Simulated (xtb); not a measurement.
## Geometry relaxation of C2H5GeN (part 1 of 2)

- system: C2H5GeN, SMILES NC#[C][GeH3]
- method: GFN-FF (xtb 6.7.1 later snapshot)

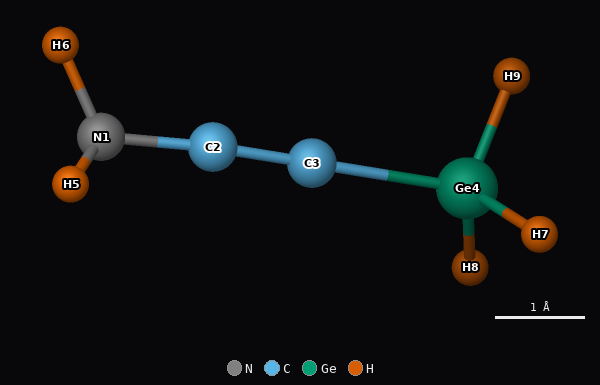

Fig. 1: The starting structure (ball-and-stick view, seen at a tilt; atoms are numbered from 1 in the order of the input). Sticks mark near contacts. Bond lengths as drawn: C–C 1.20 Å, C–Ge 1.87 Å, C–N 1.30 Å, Ge–H 1.40 to 1.52 Å and H–N 1.02 to 1.15 Å.

### Input file (mol.coord)
```
$coord
      1.190376280424      3.879796706469     -1.914424845075  n
      0.489287888188      1.774490625546     -0.843706022862  c
      0.113175697604     -0.225123073227      0.162799905637  c
     -0.534149986387     -3.344626267975      1.687317559417  ge
      0.862981229333      4.052385393431     -3.798425099543  h
      0.497508196830      5.789780695151     -1.134515976180  h
     -2.505606765903     -4.765983772612      0.163310131690  h
      1.761772768727     -4.774166286732      1.947986381048  h
     -1.673806017626     -2.765954334092      4.006068206117  h
$end
```

### File detailed.inp
```
$chrg 0
$spin 0
$end
```

Machine: 1 thread of Arm Neoverse V1, 24 GiB of memory available, shared host.

Run as:
```bash
xtb mol.coord --opt loose -I detailed.inp --gfnff | tee mol.out
```

### What the program printed
```
* xtb version 6.7.1
   ID    Z sym.   atoms
    1    7 n      1
    2    6 c      2, 3
    3   32 ge     4
    4    1 h      5-9

           -------------------------------------------------
          |                Calculation Setup                |
           -------------------------------------------------

          program call               : xtb mol.coord --opt loose -I detailed.inp --gfnff
          coordinate file            : mol.coord
          omp threads                :                     1

          ==================== Thresholds ====================
          CN  :   150.00000
          rep :   500.00000
          disp:  2500.00000
          HB1 :   250.00000
          HB2 :   450.00000

          Pauling EN used:
          Z : 1  EN :  2.20
          Z : 6  EN :  2.55
          Z : 7  EN :  3.04
          Z :32  EN :  2.01
          electric field strengths (au): 0.000

           -------------------------------------------------
          |           Force Field Initialization            |
           -------------------------------------------------

          distances ...
          ----------------------------------------
          generating topology and atomic info file ...
          pair mat ...
          computing topology distances matrix with Floyd-Warshall algo ...
          making topology EEQ charges ...
          #fragments for EEQ constrain: 1
          ----------------------------------------
          generating topology and atomic info file ...
          pair mat ...
          computing topology distances matrix with Floyd-Warshall algo ...
          making topology EEQ charges ...
          #fragments for EEQ constrain: 1
          rings ...
          # BATM   22
          # H in HB   5

  atom   neighbors  erfCN metchar sp-hybrid imet pi  qest     coordinates
    1  n       3    2.76   0.00         3    0    1  -0.297    1.190376    3.879797   -1.914425
    2  c       2    1.93   0.00         1    0    1   0.018    0.489288    1.774491   -0.843706
    3  c       2    1.92   0.00         1    0    1  -0.060    0.113176   -0.225123    0.162800
    4  ge      4    3.48   0.01         3    0    0   0.148   -0.534150   -3.344626    1.687318
    5  h       1    0.98   0.00         0    0    0   0.119    0.862981    4.052385   -3.798425
    6  h       1    0.94   0.02         0    0    0   0.119    0.497508    5.789781   -1.134516
    7  h       1    0.96   0.01         0    0    0  -0.015   -2.505607   -4.765984    0.163310
    8  h       1    0.97   0.00         0    0    0  -0.015    1.761773   -4.774166    1.947986
    9  h       1    0.98   0.00         0    0    0  -0.015   -1.673806   -2.765954    4.006068

          #atoms :   9
          #bonds :   8
          #angl  :   11
          #tors  :   1
          #nmol  :   1
          #optfrag :   1
           -------------------------------------------------
          |                   G F N - F F                   |
          |          A general generic force-field          |
          |                  Version 1.0.3                  |
           -------------------------------------------------
          Number of HB bonds (bound hydrogen)     13
          Number of HB bonds (unbound hydrogen)   2
          Number of XB bonds                      0

 E+G (total)                   0 d,  0 h,  0 min,  0.000 sec
 distance/D3 list               ...        0 min,  0.000 sec (  1.472%)
 non bonded repulsion           ...        0 min,  0.000 sec (  6.219%)
 dCN                            ...        0 min,  0.000 sec (  9.119%)
 EEQ energy and q               ...        0 min,  0.000 sec ( 12.356%)
 D3                             ...        0 min,  0.000 sec ( 10.705%)
 EEQ gradient                   ...        0 min,  0.000 sec (  2.809%)
 bonds                          ...        0 min,  0.000 sec (  9.927%)
 bend and torsion               ...        0 min,  0.000 sec (  9.518%)
 bonded ATM                     ...        0 min,  0.000 sec (  3.365%)
 HB/XB (incl list setup)        ...        0 min,  0.000 sec ( 23.811%)

         :::::::::::::::::::::::::::::::::::::::::::::::::::::
         ::                     SUMMARY                     ::
         :::::::::::::::::::::::::::::::::::::::::::::::::::::
         :: total energy              -1.313279631211 Eh    ::
         :: gradient norm              0.155756039381 Eh/a0 ::
         ::.................................................::
         :: bond energy               -1.391306117270 Eh    ::
         :: angle energy               0.025162578388 Eh    ::
         :: torsion energy            -0.000048218110 Eh    ::
         :: repulsion energy           0.077927864663 Eh    ::
         :: electrostat energy        -0.022706715980 Eh    ::
         :: dispersion energy         -0.003237259542 Eh    ::
         :: HB energy                  0.000000000000 Eh    ::
         :: XB energy                  0.000000000000 Eh    ::
         :: bonded atm energy          0.000928236641 Eh    ::
         :: external energy            0.000000000000 Eh    ::
         :: add. restraining           0.000000000000 Eh    ::
         :: total charge              -0.000000000000 e     ::
         :::::::::::::::::::::::::::::::::::::::::::::::::::::

      -----------------------------------------------------------
     |                   =====================                   |
     |                        A N C O P T                        |
     |                   =====================                   |
     |               Approximate Normal Coordinate               |
     |                Rational Function Optimizer                |
      -----------------------------------------------------------

          ...................................................
          :                      SETUP                      :
          :.................................................:
          :   optimization level             loose          :
          :   max. optcycles                   200          :
          :   ANC micro-cycles                  20          :
          :   degrees of freedom                21          :
          :.................................................:
          :   RF solver                   davidson          :
          :   write xtbopt.log                true          :
          :   linear?                        false          :
          :   energy convergence         0.5000000E-04 Eh   :
          :   grad. convergence          0.4000000E-02 Eh/α :
          :   maximum RF displ.          1.0000000          :
          :   Hlow (freq-cutoff)         0.1000000E-01      :
          :   Hmax (freq-cutoff)         5.0000000          :
          :   S6 in model hess.         20.0000000          :
          ...................................................

generating ANC from exact Hessian ...
Using GFN-FF Lindh-Hessian
 Shifting diagonal of input Hessian by    9.9672987956737433E-003
 Lowest  eigenvalues of input Hessian
    0.000000    0.000000    0.000000    0.000000    0.000000    0.000000
    0.010000    0.010097    0.010204    0.030139    0.048068    0.056391
    0.068305    0.077526    0.121104    0.193861    0.243392    0.336948
 Highest eigenvalues
    0.772007    0.858280    1.487179    1.615651    1.778240    3.050426

........................................................................
.............................. CYCLE    1 ..............................
........................................................................
     iter. time                 ...        0 min,  0.000 sec
 * total energy  :    -1.3132796 Eh     change        0.0000000E+00 Eh
   gradient norm :     0.1557560 Eh/α   predicted     0.0000000E+00 (   0.00%)
   displ. norm   :     0.2352061 α      lambda       -0.2678390E-01
   maximum displ.:     0.1076399 α      in ANC's #5, #12, #14, ...

........................................................................
.............................. CYCLE    2 ..............................
........................................................................
     iter. time                 ...        0 min,  0.000 sec
 * total energy  :    -1.3324889 Eh     change       -0.1920927E-01 Eh
   gradient norm :     0.0686566 Eh/α   predicted    -0.1413281E-01 ( -26.43%)
   displ. norm   :     0.2479542 α      lambda       -0.9237141E-02
   maximum displ.:     0.1610669 α      in ANC's #5, #12, #2, ...

........................................................................
.............................. CYCLE    3 ..............................
........................................................................
     iter. time                 ...        0 min,  0.000 sec
 * total energy  :    -1.3369798 Eh     change       -0.4490905E-02 Eh
   gradient norm :     0.0275923 Eh/α   predicted    -0.4902523E-02 (   9.17%)
   displ. norm   :     0.1184405 α      lambda       -0.1232450E-02
   maximum displ.:     0.0810135 α      in ANC's #5, #1, #8, ...

........................................................................
.............................. CYCLE    4 ..............................
........................................................................
     iter. time                 ...        0 min,  0.000 sec
 * total energy  :    -1.3377949 Eh     change       -0.8151154E-03 Eh
   gradient norm :     0.0120267 Eh/α   predicted    -0.6248685E-03 ( -23.34%)
   displ. norm   :     0.1549051 α      lambda       -0.6210585E-03
   maximum displ.:     0.1009414 α      in ANC's #5, #2, #1, ...

........................................................................
.............................. CYCLE    5 ..............................
........................................................................
     iter. time                 ...        0 min,  0.000 sec
 * total energy  :    -1.3380001 Eh     change       -0.2051853E-03 Eh
   gradient norm :     0.0127950 Eh/α   predicted    -0.3179816E-03 (  54.97%)
   displ. norm   :     0.1072613 α      lambda       -0.3836152E-03
   maximum displ.:     0.0757399 α      in ANC's #2, #5, #1, ...

........................................................................
.............................. CYCLE    6 ..............................
........................................................................
     iter. time                 ...        0 min,  0.000 sec
 * total energy  :    -1.3381923 Eh     change       -0.1921926E-03 Eh
   gradient norm :     0.0106334 Eh/α   predicted    -0.1940139E-03 (   0.95%)
   displ. norm   :     0.0236006 α      lambda       -0.1370161E-03
   maximum displ.:     0.0110141 α      in ANC's #7, #1, #10, ...

........................................................................
.............................. CYCLE    7 ..............................
........................................................................
     iter. time                 ...        0 min,  0.000 sec
 * total energy  :    -1.3383010 Eh     change       -0.1087255E-03 Eh
   gradient norm :     0.0074924 Eh/α   predicted    -0.6854581E-04 ( -36.96%)
   displ. norm   :     0.0694875 α      lambda       -0.2028700E-03
   maximum displ.:     0.0376539 α      in ANC's #7, #5, #10, ...
```

Timing: the xtb run behind this (9 atoms in its input) took 0.02 s (wall time) on one thread of Arm Neoverse V1. The machine was shared with other jobs.
